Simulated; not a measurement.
## Molecular dynamics, with input and output: C$_{3}$H$_{10}$O$_{3}$Si (part 1 of 4)

- system: C$_{3}$H$_{10}$O$_{3}$Si
- method: RKS B3LYP-D4/6-31G

It belongs to a series of runs on one base structure; here: dynamics from the start. Figures and captions count atoms from 1; the log counts them from 0 in places.

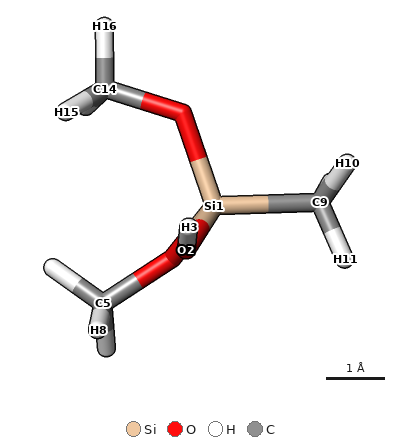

Fig. 1: The structure as given in the input (stick view, seen at a tilt; atoms are numbered from 1 in the order of the input).

## Input file
```yaml
crystal:
  periodic: [false, false, false]
  atoms:
    - { symbol: Si, position_ang: [-0.266079, 0.077171, -0.008656] }
    - { symbol: O, position_ang: [0.360431, 0.135757, 1.592597] }
    - { symbol: H, position_ang: [-0.181055, 0.166302, 2.395301] }
    - { symbol: O, position_ang: [1.052211, -0.460723, -0.944149] }
    - { symbol: C, position_ang: [2.172754, -1.273398, -0.513001] }
    - { symbol: H, position_ang: [1.921196, -2.338205, -0.588042] }
    - { symbol: H, position_ang: [3.006283, -1.055915, -1.183858] }
    - { symbol: H, position_ang: [2.454945, -1.039327, 0.518064] }
    - { symbol: C, position_ang: [-0.889452, 1.707756, -0.681137] }
    - { symbol: H, position_ang: [-1.808558, 2.011239, -0.172278] }
    - { symbol: H, position_ang: [-0.134062, 2.487155, -0.552245] }
    - { symbol: H, position_ang: [-1.104564, 1.601031, -1.747891] }
    - { symbol: O, position_ang: [-1.582826, -1.021324, -0.06643] }
    - { symbol: C, position_ang: [-1.48203, -2.467076, -0.063525] }
    - { symbol: H, position_ang: [-1.010487, -2.832188, 0.857741] }
    - { symbol: H, position_ang: [-2.497521, -2.861374, -0.126217] }
    - { symbol: H, position_ang: [-0.903086, -2.817882, -0.925773] }
basis:
  gaussian: { orbitals: "6-31G" }
hamiltonian:
  xc: b3lyp
  dispersion: d4
md:
  timestep: 1.0
  n_steps: 150
  ensemble: nve_milne
  temperature: 300.0
  initial_velocities: maxwell_boltzmann
  seed: 955391
  masses: [{ species: H, mass: 10.0 }]
```

Hardware: 1 thread of Arm Neoverse V2, 24 GiB of memory available, shared host.

Command:
```bash
dft run input.yaml --threads 1 --pin off --max-ram 2048MiB --backend cpu --events-out ev --progress --plain --runs-dir out
```

## What the program printed
```
Engine: dft, aarch64-unknown-linux-gnu
Functional definition: B3LYP
  parameter a0 = 0.2
  parameter ax = 0.72
  parameter ac = 0.81
  exchange = (1 - a0 - ax)*slater_x + ax*b88_x + a0*exact_x
  correlation = (1 - ac)*vwn_rpa_c + ac*lyp_c
1182 factors; integrals over basis functions are off by at most 1.6e-4 eV
mean field evaluation 1: about -17277.7055 eV, gradient 8.5e1 eV
mean field evaluation 2: about -17264.1238 eV, gradient 1.2e2 eV
mean field evaluation 4: about -17291.9314 eV, gradient 3.1e0 eV
mean field evaluation 8: about -17292.0082 eV, gradient 4.7e-2 eV
mean field -17292.00823067 eV, -635.4695815330 hartree, gradient 4.6e-5 eV, S^2 0.000000; 0 other end points of the search recorded, 0 dependent functions left out
the calculation of the forces begins
reference -17292.00848388 eV, -635.4695908384 hartree; 33, 33 occupied and 54, 54 virtual orbitals, 1182 factors
md step     0: t =     0.00 fs  T =   300.0 K  F+E_penalty+E_count = -17292.60144207 eV  E_kin = 0.581670 eV  conserved = -17292.01977208 eV  (27 SCF iters)
these checks for a lower state are left out or cut short: starts, cluster_reference, orbital_swaps, neighbouring_geometries, increment
1182 factors; integrals over basis functions are off by at most 1.6e-4 eV
mean field evaluation 16: about -17291.9362 eV, gradient 1.1e0 eV
mean field -17291.99569533 eV, -635.4691208677 hartree, gradient 2.1e-5 eV, S^2 0.000000; 0 other end points of the search recorded, 0 dependent functions left out
the calculation of the forces begins
reference -17291.99594816 eV, -635.4691301589 hartree; 33, 33 occupied and 54, 54 virtual orbitals, 1182 factors
md step     1: t =     1.00 fs  T =   293.5 K  F+E_penalty+E_count = -17292.58871088 eV  E_kin = 0.569028 eV  conserved = -17292.01968265 eV  (31 SCF iters)
[... from here on the SCF iterations and repeated set-up lines of each step are left out, up to the last step ...]
md step     2: t =     2.00 fs  T =   274.9 K  F+E_penalty+E_count = -17292.55281337 eV  E_kin = 0.533079 eV  conserved = -17292.01973455 eV  (31 SCF iters)
md step     3: t =     3.00 fs  T =   247.6 K  F+E_penalty+E_count = -17292.49997983 eV  E_kin = 0.480162 eV  conserved = -17292.01981785 eV  (31 SCF iters)
md step     4: t =     4.00 fs  T =   216.6 K  F+E_penalty+E_count = -17292.43970564 eV  E_kin = 0.419938 eV  conserved = -17292.01976777 eV  (31 SCF iters)
md step     5: t =     5.00 fs  T =   187.0 K  F+E_penalty+E_count = -17292.38241954 eV  E_kin = 0.362658 eV  conserved = -17292.01976188 eV  (25 SCF iters)
md step     6: t =     6.00 fs  T =   163.4 K  F+E_penalty+E_count = -17292.33653678 eV  E_kin = 0.316746 eV  conserved = -17292.01979098 eV  (25 SCF iters)
md step     7: t =     7.00 fs  T =   147.6 K  F+E_penalty+E_count = -17292.30603119 eV  E_kin = 0.286243 eV  conserved = -17292.01978840 eV  (26 SCF iters)
md step     8: t =     8.00 fs  T =   139.3 K  F+E_penalty+E_count = -17292.28990685 eV  E_kin = 0.270119 eV  conserved = -17292.01978797 eV  (25 SCF iters)
md step     9: t =     9.00 fs  T =   136.0 K  F+E_penalty+E_count = -17292.28335194 eV  E_kin = 0.263613 eV  conserved = -17292.01973889 eV  (25 SCF iters)
md step    10: t =    10.00 fs  T =   134.2 K  F+E_penalty+E_count = -17292.28004909 eV  E_kin = 0.260263 eV  conserved = -17292.01978602 eV  (32 SCF iters)
md step    11: t =    11.00 fs  T =   131.5 K  F+E_penalty+E_count = -17292.27466395 eV  E_kin = 0.254873 eV  conserved = -17292.01979139 eV  (32 SCF iters)
md step    12: t =    12.00 fs  T =   126.2 K  F+E_penalty+E_count = -17292.26432561 eV  E_kin = 0.244615 eV  conserved = -17292.01971018 eV  (32 SCF iters)
md step    13: t =    13.00 fs  T =   118.3 K  F+E_penalty+E_count = -17292.24910159 eV  E_kin = 0.229320 eV  conserved = -17292.01978201 eV  (32 SCF iters)
md step    14: t =    14.00 fs  T =   109.2 K  F+E_penalty+E_count = -17292.23158697 eV  E_kin = 0.211797 eV  conserved = -17292.01979022 eV  (32 SCF iters)
md step    15: t =    15.00 fs  T =   101.2 K  F+E_penalty+E_count = -17292.21591782 eV  E_kin = 0.196194 eV  conserved = -17292.01972390 eV  (31 SCF iters)
md step    16: t =    16.00 fs  T =    96.4 K  F+E_penalty+E_count = -17292.20664019 eV  E_kin = 0.186864 eV  conserved = -17292.01977592 eV  (25 SCF iters)
md step    17: t =    17.00 fs  T =    96.8 K  F+E_penalty+E_count = -17292.20745728 eV  E_kin = 0.187677 eV  conserved = -17292.01978048 eV  (25 SCF iters)
md step    18: t =    18.00 fs  T =   103.4 K  F+E_penalty+E_count = -17292.22027669 eV  E_kin = 0.200518 eV  conserved = -17292.01975857 eV  (29 SCF iters)
md step    19: t =    19.00 fs  T =   116.0 K  F+E_penalty+E_count = -17292.24466277 eV  E_kin = 0.224900 eV  conserved = -17292.01976229 eV  (25 SCF iters)
md step    20: t =    20.00 fs  T =   133.0 K  F+E_penalty+E_count = -17292.27762244 eV  E_kin = 0.257859 eV  conserved = -17292.01976346 eV  (31 SCF iters)
md step    21: t =    21.00 fs  T =   151.8 K  F+E_penalty+E_count = -17292.31408838 eV  E_kin = 0.294297 eV  conserved = -17292.01979113 eV  (32 SCF iters)
md step    22: t =    22.00 fs  T =   169.2 K  F+E_penalty+E_count = -17292.34788731 eV  E_kin = 0.328140 eV  conserved = -17292.01974718 eV  (31 SCF iters)
md step    23: t =    23.00 fs  T =   182.2 K  F+E_penalty+E_count = -17292.37293062 eV  E_kin = 0.353183 eV  conserved = -17292.01974770 eV  (31 SCF iters)
md step    24: t =    24.00 fs  T =   188.2 K  F+E_penalty+E_count = -17292.38468294 eV  E_kin = 0.364876 eV  conserved = -17292.01980711 eV  (31 SCF iters)
md step    25: t =    25.00 fs  T =   186.5 K  F+E_penalty+E_count = -17292.38139408 eV  E_kin = 0.361651 eV  conserved = -17292.01974333 eV  (31 SCF iters)
md step    26: t =    26.00 fs  T =   178.0 K  F+E_penalty+E_count = -17292.36479034 eV  E_kin = 0.345042 eV  conserved = -17292.01974876 eV  (31 SCF iters)
md step    27: t =    27.00 fs  T =   165.1 K  F+E_penalty+E_count = -17292.33990899 eV  E_kin = 0.320105 eV  conserved = -17292.01980417 eV  (32 SCF iters)
md step    28: t =    28.00 fs  T =   151.6 K  F+E_penalty+E_count = -17292.31378581 eV  E_kin = 0.294023 eV  conserved = -17292.01976234 eV  (33 SCF iters)
md step    29: t =    29.00 fs  T =   141.1 K  F+E_penalty+E_count = -17292.29344217 eV  E_kin = 0.273675 eV  conserved = -17292.01976728 eV  (25 SCF iters)
md step    30: t =    30.00 fs  T =   136.1 K  F+E_penalty+E_count = -17292.28368200 eV  E_kin = 0.263904 eV  conserved = -17292.01977803 eV  (25 SCF iters)
md step    31: t =    31.00 fs  T =   137.1 K  F+E_penalty+E_count = -17292.28569872 eV  E_kin = 0.265915 eV  conserved = -17292.01978336 eV  (25 SCF iters)
md step    32: t =    32.00 fs  T =   143.1 K  F+E_penalty+E_count = -17292.29724958 eV  E_kin = 0.277473 eV  conserved = -17292.01977693 eV  (24 SCF iters)
md step    33: t =    33.00 fs  T =   151.7 K  F+E_penalty+E_count = -17292.31390715 eV  E_kin = 0.294169 eV  conserved = -17292.01973773 eV  (26 SCF iters)
md step    34: t =    34.00 fs  T =   160.4 K  F+E_penalty+E_count = -17292.33086727 eV  E_kin = 0.311080 eV  conserved = -17292.01978762 eV  (26 SCF iters)
md step    35: t =    35.00 fs  T =   167.5 K  F+E_penalty+E_count = -17292.34453659 eV  E_kin = 0.324760 eV  conserved = -17292.01977651 eV  (33 SCF iters)
md step    36: t =    36.00 fs  T =   172.0 K  F+E_penalty+E_count = -17292.35323909 eV  E_kin = 0.333515 eV  conserved = -17292.01972362 eV  (32 SCF iters)
md step    37: t =    37.00 fs  T =   174.0 K  F+E_penalty+E_count = -17292.35723870 eV  E_kin = 0.337450 eV  conserved = -17292.01978829 eV  (33 SCF iters)
md step    38: t =    38.00 fs  T =   174.5 K  F+E_penalty+E_count = -17292.35820742 eV  E_kin = 0.338429 eV  conserved = -17292.01977867 eV  (29 SCF iters)
md step    39: t =    39.00 fs  T =   174.7 K  F+E_penalty+E_count = -17292.35845702 eV  E_kin = 0.338716 eV  conserved = -17292.01974114 eV  (33 SCF iters)
md step    40: t =    40.00 fs  T =   175.6 K  F+E_penalty+E_count = -17292.36017620 eV  E_kin = 0.340398 eV  conserved = -17292.01977850 eV  (33 SCF iters)
md step    41: t =    41.00 fs  T =   177.9 K  F+E_penalty+E_count = -17292.36465106 eV  E_kin = 0.344876 eV  conserved = -17292.01977468 eV  (32 SCF iters)
md step    42: t =    42.00 fs  T =   181.6 K  F+E_penalty+E_count = -17292.37183799 eV  E_kin = 0.352067 eV  conserved = -17292.01977086 eV  (31 SCF iters)
md step    43: t =    43.00 fs  T =   185.9 K  F+E_penalty+E_count = -17292.38029127 eV  E_kin = 0.360532 eV  conserved = -17292.01975942 eV  (31 SCF iters)
md step    44: t =    44.00 fs  T =   189.6 K  F+E_penalty+E_count = -17292.38737863 eV  E_kin = 0.367614 eV  conserved = -17292.01976462 eV  (29 SCF iters)
md step    45: t =    45.00 fs  T =   190.9 K  F+E_penalty+E_count = -17292.39002126 eV  E_kin = 0.370225 eV  conserved = -17292.01979657 eV  (30 SCF iters)
md step    46: t =    46.00 fs  T =   188.7 K  F+E_penalty+E_count = -17292.38557403 eV  E_kin = 0.365832 eV  conserved = -17292.01974195 eV  (30 SCF iters)
md step    47: t =    47.00 fs  T =   182.0 K  F+E_penalty+E_count = -17292.37258423 eV  E_kin = 0.352828 eV  conserved = -17292.01975591 eV  (30 SCF iters)
md step    48: t =    48.00 fs  T =   171.0 K  F+E_penalty+E_count = -17292.35142076 eV  E_kin = 0.331611 eV  conserved = -17292.01980987 eV  (31 SCF iters)
md step    49: t =    49.00 fs  T =   157.2 K  F+E_penalty+E_count = -17292.32444142 eV  E_kin = 0.304702 eV  conserved = -17292.01973932 eV  (31 SCF iters)
md step    50: t =    50.00 fs  T =   142.3 K  F+E_penalty+E_count = -17292.29572331 eV  E_kin = 0.275966 eV  conserved = -17292.01975745 eV  (31 SCF iters)
md step    51: t =    51.00 fs  T =   129.2 K  F+E_penalty+E_count = -17292.27034394 eV  E_kin = 0.250537 eV  conserved = -17292.01980715 eV  (25 SCF iters)
md step    52: t =    52.00 fs  T =   120.4 K  F+E_penalty+E_count = -17292.25322912 eV  E_kin = 0.233473 eV  conserved = -17292.01975661 eV  (25 SCF iters)
md step    53: t =    53.00 fs  T =   117.7 K  F+E_penalty+E_count = -17292.24792881 eV  E_kin = 0.228164 eV  conserved = -17292.01976512 eV  (25 SCF iters)
md step    54: t =    54.00 fs  T =   121.6 K  F+E_penalty+E_count = -17292.25549133 eV  E_kin = 0.235708 eV  conserved = -17292.01978370 eV  (25 SCF iters)
md step    55: t =    55.00 fs  T =   131.1 K  F+E_penalty+E_count = -17292.27397121 eV  E_kin = 0.254193 eV  conserved = -17292.01977828 eV  (32 SCF iters)
md step    56: t =    56.00 fs  T =   144.0 K  F+E_penalty+E_count = -17292.29896424 eV  E_kin = 0.279197 eV  conserved = -17292.01976773 eV  (31 SCF iters)
md step    57: t =    57.00 fs  T =   157.3 K  F+E_penalty+E_count = -17292.32478138 eV  E_kin = 0.305032 eV  conserved = -17292.01974985 eV  (31 SCF iters)
md step    58: t =    58.00 fs  T =   168.3 K  F+E_penalty+E_count = -17292.34605415 eV  E_kin = 0.326263 eV  conserved = -17292.01979075 eV  (30 SCF iters)
md step    59: t =    59.00 fs  T =   175.1 K  F+E_penalty+E_count = -17292.35918497 eV  E_kin = 0.339416 eV  conserved = -17292.01976868 eV  (31 SCF iters)
md step    60: t =    60.00 fs  T =   177.1 K  F+E_penalty+E_count = -17292.36303234 eV  E_kin = 0.343297 eV  conserved = -17292.01973499 eV  (31 SCF iters)
md step    61: t =    61.00 fs  T =   174.9 K  F+E_penalty+E_count = -17292.35889773 eV  E_kin = 0.339103 eV  conserved = -17292.01979442 eV  (30 SCF iters)
md step    62: t =    62.00 fs  T =   170.2 K  F+E_penalty+E_count = -17292.34983004 eV  E_kin = 0.330056 eV  conserved = -17292.01977418 eV  (31 SCF iters)
md step    63: t =    63.00 fs  T =   164.9 K  F+E_penalty+E_count = -17292.33955454 eV  E_kin = 0.319809 eV  conserved = -17292.01974571 eV  (31 SCF iters)
md step    64: t =    64.00 fs  T =   160.7 K  F+E_penalty+E_count = -17292.33133150 eV  E_kin = 0.311548 eV  conserved = -17292.01978335 eV  (31 SCF iters)
md step    65: t =    65.00 fs  T =   158.4 K  F+E_penalty+E_count = -17292.32693862 eV  E_kin = 0.307163 eV  conserved = -17292.01977604 eV  (32 SCF iters)
md step    66: t =    66.00 fs  T =   158.1 K  F+E_penalty+E_count = -17292.32621523 eV  E_kin = 0.306451 eV  conserved = -17292.01976421 eV  (33 SCF iters)
md step    67: t =    67.00 fs  T =   158.5 K  F+E_penalty+E_count = -17292.32716216 eV  E_kin = 0.307405 eV  conserved = -17292.01975761 eV  (32 SCF iters)
md step    68: t =    68.00 fs  T =   158.2 K  F+E_penalty+E_count = -17292.32656582 eV  E_kin = 0.306797 eV  conserved = -17292.01976887 eV  (32 SCF iters)
md step    69: t =    69.00 fs  T =   155.4 K  F+E_penalty+E_count = -17292.32113924 eV  E_kin = 0.301362 eV  conserved = -17292.01977691 eV  (32 SCF iters)
md step    70: t =    70.00 fs  T =   149.0 K  F+E_penalty+E_count = -17292.30864060 eV  E_kin = 0.288904 eV  conserved = -17292.01973625 eV  (32 SCF iters)
md step    71: t =    71.00 fs  T =   138.7 K  F+E_penalty+E_count = -17292.28871276 eV  E_kin = 0.268949 eV  conserved = -17292.01976392 eV  (33 SCF iters)
md step    72: t =    72.00 fs  T =   125.6 K  F+E_penalty+E_count = -17292.26329969 eV  E_kin = 0.243516 eV  conserved = -17292.01978402 eV  (32 SCF iters)
md step    73: t =    73.00 fs  T =   111.8 K  F+E_penalty+E_count = -17292.23642720 eV  E_kin = 0.216688 eV  conserved = -17292.01973890 eV  (26 SCF iters)
md step    74: t =    74.00 fs  T =    99.9 K  F+E_penalty+E_count = -17292.21347014 eV  E_kin = 0.193705 eV  conserved = -17292.01976544 eV  (25 SCF iters)
md step    75: t =    75.00 fs  T =    92.9 K  F+E_penalty+E_count = -17292.19996723 eV  E_kin = 0.180186 eV  conserved = -17292.01978075 eV  (26 SCF iters)
md step    76: t =    76.00 fs  T =    93.1 K  F+E_penalty+E_count = -17292.20026099 eV  E_kin = 0.180501 eV  conserved = -17292.01975976 eV  (25 SCF iters)
md step    77: t =    77.00 fs  T =   101.4 K  F+E_penalty+E_count = -17292.21637928 eV  E_kin = 0.196615 eV  conserved = -17292.01976476 eV  (25 SCF iters)
md step    78: t =    78.00 fs  T =   117.4 K  F+E_penalty+E_count = -17292.24732900 eV  E_kin = 0.227566 eV  conserved = -17292.01976297 eV  (25 SCF iters)
md step    79: t =    79.00 fs  T =   139.0 K  F+E_penalty+E_count = -17292.28920057 eV  E_kin = 0.269424 eV  conserved = -17292.01977698 eV  (30 SCF iters)
md step    80: t =    80.00 fs  T =   163.1 K  F+E_penalty+E_count = -17292.33600863 eV  E_kin = 0.316254 eV  conserved = -17292.01975484 eV  (32 SCF iters)
md step    81: t =    81.00 fs  T =   186.3 K  F+E_penalty+E_count = -17292.38086493 eV  E_kin = 0.361122 eV  conserved = -17292.01974276 eV  (32 SCF iters)
md step    82: t =    82.00 fs  T =   205.0 K  F+E_penalty+E_count = -17292.41733341 eV  E_kin = 0.397552 eV  conserved = -17292.01978097 eV  (32 SCF iters)
md step    83: t =    83.00 fs  T =   217.0 K  F+E_penalty+E_count = -17292.44057334 eV  E_kin = 0.420824 eV  conserved = -17292.01974906 eV  (31 SCF iters)
md step    84: t =    84.00 fs  T =   220.9 K  F+E_penalty+E_count = -17292.44808968 eV  E_kin = 0.428348 eV  conserved = -17292.01974157 eV  (32 SCF iters)
md step    85: t =    85.00 fs  T =   216.8 K  F+E_penalty+E_count = -17292.44009364 eV  E_kin = 0.420317 eV  conserved = -17292.01977674 eV  (31 SCF iters)
md step    86: t =    86.00 fs  T =   206.1 K  F+E_penalty+E_count = -17292.41932119 eV  E_kin = 0.399566 eV  conserved = -17292.01975524 eV  (31 SCF iters)
md step    87: t =    87.00 fs  T =   191.2 K  F+E_penalty+E_count = -17292.39044899 eV  E_kin = 0.370689 eV  conserved = -17292.01976016 eV  (31 SCF iters)
md step    88: t =    88.00 fs  T =   175.0 K  F+E_penalty+E_count = -17292.35906789 eV  E_kin = 0.339303 eV  conserved = -17292.01976531 eV  (31 SCF iters)
md step    89: t =    89.00 fs  T =   160.2 K  F+E_penalty+E_count = -17292.33036353 eV  E_kin = 0.310596 eV  conserved = -17292.01976761 eV  (32 SCF iters)
md step    90: t =    90.00 fs  T =   148.6 K  F+E_penalty+E_count = -17292.30797177 eV  E_kin = 0.288190 eV  conserved = -17292.01978184 eV  (32 SCF iters)
md step    91: t =    91.00 fs  T =   141.0 K  F+E_penalty+E_count = -17292.29315246 eV  E_kin = 0.273405 eV  conserved = -17292.01974734 eV  (32 SCF iters)
md step    92: t =    92.00 fs  T =   136.6 K  F+E_penalty+E_count = -17292.28462791 eV  E_kin = 0.264854 eV  conserved = -17292.01977369 eV  (31 SCF iters)
```

Run time: the B3LYP-D4/6-31G dynamics run behind this (17 atoms in its input) took 19 min of wall time on one thread of Arm Neoverse V2. The machine was shared, so the time is rough. The program was a development build.
